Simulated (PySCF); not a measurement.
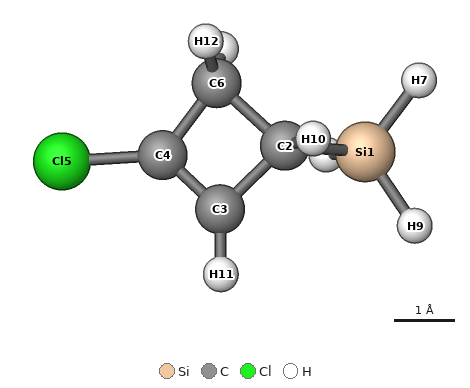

The input geometry (ball-and-stick view, seen at a tilt; atoms are numbered from 1 in the order of the input). Bond lengths as drawn: C–C 1.34 to 1.57 Å, C–Cl 1.71 Å, C–H 1.09 to 1.11 Å, C–Si 1.89 Å and H–Si 1.50 Å.

**C₄H₇ClSi: NMR shielding calculation**

- system: C₄H₇ClSi
- method: GIAO PBE0/cc-pVTZ NMR shielding, non-relativistic, gas phase (PySCF 2.14.0)

The geometry comes from this level: PBE0-D3(BJ)/def2-SVP. Figures and captions count atoms from 1; the log counts them from 0 in places.

## Input
```
{"job": {"kind": "nmr", "xc": "PBE0", "basis": "cc-pVTZ", "pop": true}, "charge": 0, "multiplicity": 1}
Si    -1.834042     0.105774     0.277726
C      0.022636     0.210685     0.622744
C      0.825977     1.099317    -0.306360
C      1.530703     0.064081    -0.786256
Cl     2.746046    -0.092407    -1.979909
C      0.877683    -0.980643     0.068474
H     -2.470359    -0.926315     1.154473
H     -2.046733    -0.269178    -1.154106
H     -2.488053     1.424732     0.540062
H      0.192294     0.403931     1.697445
H      0.814673     2.171513    -0.507792
H      1.530929    -1.455650     0.816674
H      0.327072    -1.764910    -0.477814
```

The first line tells a small driver script what to run in PySCF; the rest is the geometry in Å.

Hardware: 1 CPU thread, shared host.

Command:
```bash
OMP_NUM_THREADS=1 python <driver script> task.json out
```

## Output
```
coarse grid: 11936 points
cycle   1  E = -905.8553564805  dE =  6.588e-01  |g| = 3.243e-01  |ddm| = 6.867e+00
cycle   2  E = -905.8443114977  dE =  1.104e-02  |g| = 3.897e-01  |ddm| = 1.179e+00
cycle   3  E = -905.8791485703  dE = -3.484e-02  |g| = 8.962e-02  |ddm| = 6.457e-01
cycle   4  E = -905.8809741685  dE = -1.826e-03  |g| = 3.705e-02  |ddm| = 1.745e-01
cycle   5  E = -905.8812968293  dE = -3.227e-04  |g| = 1.061e-02  |ddm| = 6.132e-02
cycle   6  E = -905.8813238016  dE = -2.697e-05  |g| = 2.427e-03  |ddm| = 1.990e-02
cycle   7  E = -905.8813250687  dE = -1.267e-06  |g| = 7.191e-04  |ddm| = 4.304e-03
final grid: 106112 points
cycle   8  E = -905.8894327495  dE = -4.776e-05  |g| = 5.888e-03  |ddm| = 1.124e-01
cycle   9  E = -905.8894265893  dE =  6.160e-06  |g| = 7.579e-03  |ddm| = 2.246e-02
cycle  10  E = -905.8894411815  dE = -1.459e-05  |g| = 8.890e-04  |ddm| = 1.249e-02
cycle  11  E = -905.8894413606  dE = -1.791e-07  |g| = 2.203e-04  |ddm| = 1.693e-03
cycle  12  E = -905.8894413695  dE = -8.812e-09  |g| = 9.455e-05  |ddm| = 4.004e-04
cycle  13  E = -905.8894413713  dE = -1.898e-09  |g| = 3.332e-05  |ddm| = 1.617e-04
cycle  14  E = -905.8894413716  dE = -2.797e-10  |g| = 8.896e-06  |ddm| = 5.686e-05
```

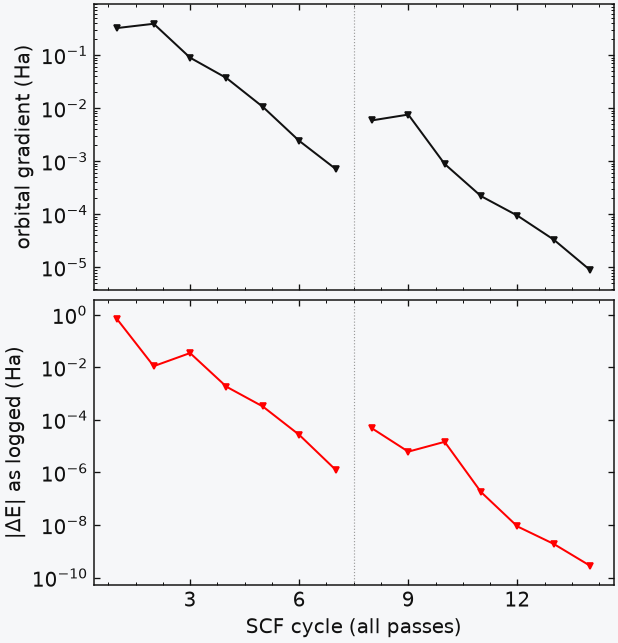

Convergence of the self-consistent field: orbital gradient and size of the energy change against the SCF cycle. The dotted line marks the change from a coarse to the final integration grid. The first 7 cycles use a coarse grid, the final grid takes over at cycle 8, and the field converges after 14 cycles in all.

```
converged SCF energy = -905.8894413716

GIAO shielding tensors (ppm)
atom      isotropic    diamagn.    paramagn.     s11        s22        s33       span
  0 Si     415.457     886.512    -471.054    379.984    397.503    468.885     88.901
  1 C      162.794     239.083     -76.288    149.817    164.844    173.721     23.904
  2 C       48.102     254.396    -206.295    -47.628     60.235    131.697    179.325
  3 C       48.042     250.024    -201.983    -46.128     73.107    117.146    163.274
  4 Cl     716.014    1146.024    -430.010    476.968    679.246    991.828    514.861
  5 C      144.861     244.101     -99.240    133.815    136.660    164.108     30.293
  6 H       27.203      28.932      -1.729     24.219     25.038     32.351      8.132
  7 H       27.643      29.667      -2.023     24.661     26.516     31.754      7.093
  8 H       27.248      28.911      -1.663     24.222     25.194     32.330      8.108
  9 H       28.949      29.101      -0.152     24.861     27.419     34.567      9.706
 10 H       25.226      30.548      -5.322     23.447     24.878     27.352      3.904
 11 H       28.316      29.155      -0.839     25.399     26.668     32.882      7.483
 12 H       28.769      30.125      -1.356     25.500     28.495     32.311      6.810
```

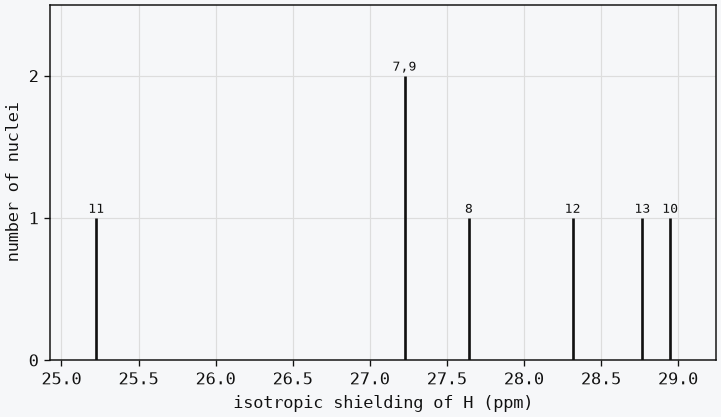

Isotropic shieldings of the hydrogen nuclei in this fixed geometry, labelled by atom number; shielding grows to the right, so chemical shift grows to the left. The least shielded is H11 (25.2 ppm), the most shielded H10 (28.9 ppm).

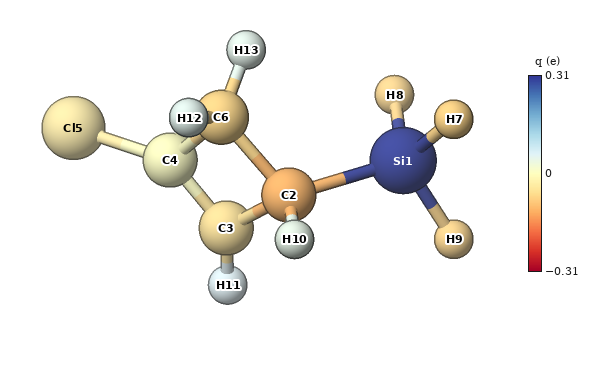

Hirshfeld charges, as the colour of each atom (ball-and-stick view, seen at a tilt; atoms are numbered from 1 in the order of the input). By element: Si +0.30, C −0.11 to 0.00, Cl −0.04 and H −0.08 to +0.06 e.

## Summary

```tsv
quantity	value
outcome	converged
total energy	−905.889441 hartree
HOMO	−6.98 eV
LUMO	−0.07 eV
dipole moment	1.30 D
isotropic shielding, Si	415.5 ppm
isotropic shielding, C	48.0 to 162.8 ppm
isotropic shielding, Cl	716.0 ppm
isotropic shielding, H	25.2 to 28.9 ppm
wall time	68 s
peak memory	1.1 GiB
```

Hardware used: one thread of Arm Neoverse N1. The machine was shared with other jobs.
